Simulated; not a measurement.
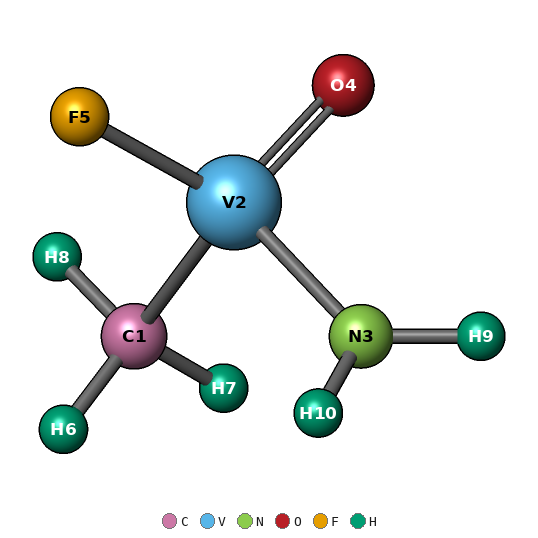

Charge 0, singlet. Harmonic vibrations computed with RKS PBE0-D4/def2-TZVP at a stationary point of the same level.

**How many imaginary frequencies does it have?**

A minimum: no imaginary frequency, and the lowest mode lies at 160 cm⁻¹.

**List the wavenumbers.**

24 modes: 160, 177, 189, 212, 247, 281, 435, 505, 564, 606, 625, 663, 739, 816, 1147, 1177, 1413, 1421, 1528, 3040, 3138, 3169, 3562, 3677 cm⁻¹.

The PBE0-D4/def2-TZVP vibrational analysis behind this (10 atoms in its input) took 2.7 min (wall time) on 4 threads of Arm Neoverse V1. The host was shared, and the program was a development build.
